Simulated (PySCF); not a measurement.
## Frequency calculation, with input and output: SiH3O3

- system: SiH3O3, multiplicity 2
- method: UKS-based PBE0, Si def2-TZVP, O def2-TZVP, H def2-TZVP; non-relativistic Hamiltonian; density fitting (PySCF 2.14.0)

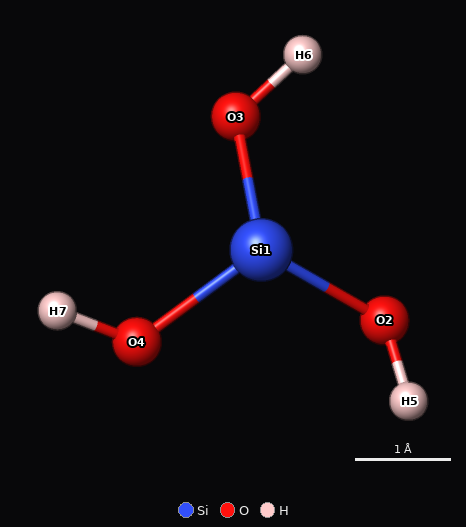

Fig. 1: The input geometry (ball-and-stick view, seen at a tilt; atoms are numbered from 1 in the order of the input). Bond lengths as drawn: H–O 0.96 Å and O–Si 1.64 Å.

### Input
```python
from pyscf import gto, scf, dft
mol = gto.M(atom='''
Si    -0.000000    -0.000000     0.364525
O      1.534593     0.044650    -0.214434
O     -0.805965     1.306672    -0.214434
O     -0.728628    -1.351322    -0.214434
H      2.113165    -0.680238     0.030188
H     -0.467478     2.170173     0.030188
H     -1.645686    -1.489935     0.030188''',
    basis={'Si': 'def2-TZVP', 'O': 'def2-TZVP', 'H': 'def2-TZVP'},
    charge=0, spin=1)
mf = dft.UKS(mol, xc='PBE0')
mf.grids.atom_grid = (75, 302)
aux = {'Si': 'def2-universal-JKFIT', 'O': 'def2-universal-JKFIT', 'H': 'def2-universal-JKFIT'}
mf = mf.density_fit(auxbasis=aux)
mf.conv_tol = 1e-09
mf.diis_space = 10
mf.max_cycle = 60
mf.verbose = 4
mf.kernel()
```

The script is an equivalent of the set-up of the self-consistent field. The run itself was carried out by a driver, which started from the orbitals of the step before it where there was one and computed the further properties.

Machine: 4 threads of Arm Neoverse V2, 112 GiB of memory available, shared host.

Launched with:
```bash
OMP_NUM_THREADS=4 python axn.py task.json out
```

### What the program printed
```
init E= -516.821915710024
  alpha nocc = 21  HOMO = -0.211980865028345  LUMO = 0.0475849628167912
  beta  nocc = 20  HOMO = -0.351538100185588  LUMO = -0.0655246247734951
  HOMO = -0.211980865028  LUMO = -0.0655246247735  gap/eV = 3.98528
cycle= 1 E= -516.821915710025  delta_E= -1.59e-12  |g|= 3.31e-06  |ddm|= 2.65e-06
  alpha nocc = 21  HOMO = -0.211980906012279  LUMO = 0.0475850244346504
  beta  nocc = 20  HOMO = -0.351537539866843  LUMO = -0.0655246793623334
  HOMO = -0.211980906012  LUMO = -0.0655246793623  gap/eV = 3.98528
Extra cycle  E= -516.821915710017  delta_E= 8.87e-12  |g|= 5.45e-06  |ddm|= 4.2e-06
converged SCF energy = -516.821915710017  <S^2> = 0.75179768  2S+1 = 2.0017969
```

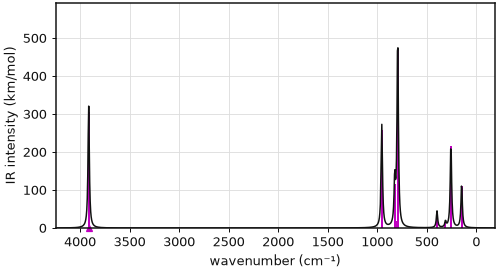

Fig. 2: Harmonic infrared spectrum, unscaled: sticks (degenerate modes added up, dark ones marked on the axis) with a Lorentzian envelope of 16 cm⁻¹ full width, scaled to the tallest stick. 15 modes from 148 to 3914 cm⁻¹, none imaginary. The strongest line is at 793 cm⁻¹ (474 km/mol). All modes, in cm⁻¹ (km/mol): 148 (55), 148 (55), 256 (215), 311 (7.4), 311 (7.4), 396 (42), 793 (237), 793 (237), 803 (18.7), 823 (115), 954 (130), 954 (130), 3913 (153), 3913 (153), 3914 (1.2).

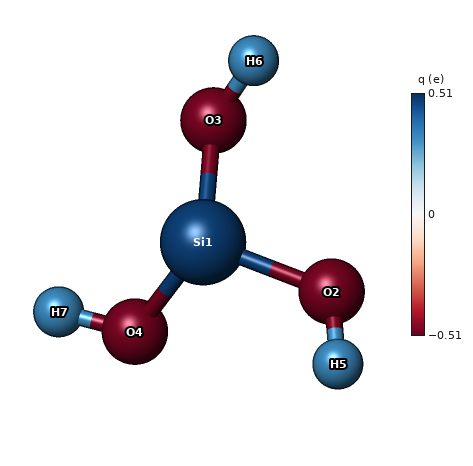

Fig. 3: Mulliken charges, as the colour of each atom (ball-and-stick view, seen at a tilt; atoms are numbered from 1 in the order of the input; Mulliken charges depend strongly on the basis). By element: Si +0.48, O −0.48 and H +0.33 e.

### Summary

| quantity | value |
| --- | --- |
| outcome | converged |
| total energy | −516.821916 hartree |
| ⟨S²⟩ | 0.752 |
| zero-point energy | 0.041985 hartree |
| dipole moment | 1.51 D |
| wavenumbers, lowest and highest | 148 and 3914 cm⁻¹ |
| wall time | 85 s (CPU time 4.7 min) |
| peak memory | 2.2 GiB |
